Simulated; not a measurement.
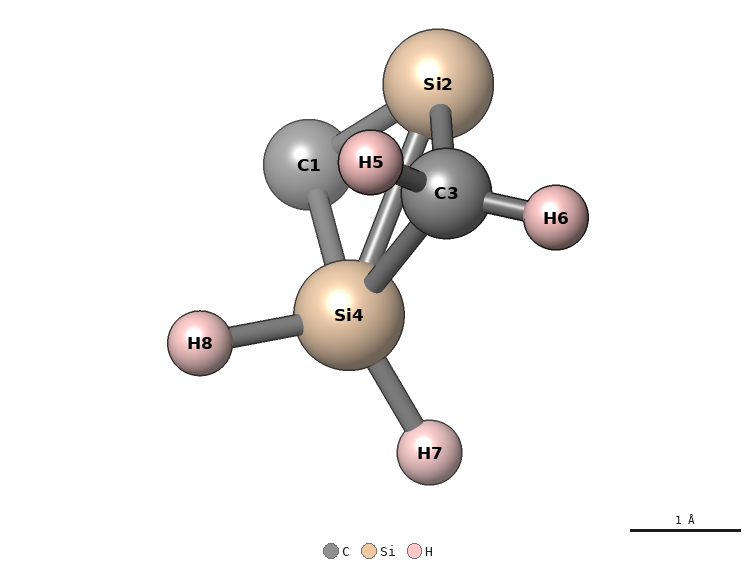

Orthographic view. Atoms fade into the background with distance from the viewer. Computed geometry: PBE0-D4/def2-TZVP optimisation. No frequency run is at hand to confirm it as a minimum.

Write the connection table.

C1: Si2, Si4
Si2: C1, C3, Si4
C3: Si2, Si4, H5, H6
Si4: C1, Si2, C3, H7, H8
H5: C3
H6: C3
H7: Si4
H8: Si4

Time and hardware: the PBE0-D4/def2-TZVP run behind this (8 atoms in its input) took 44 s on 2 threads of Arm Neoverse V1. The host was shared with other jobs. The program was a development build.
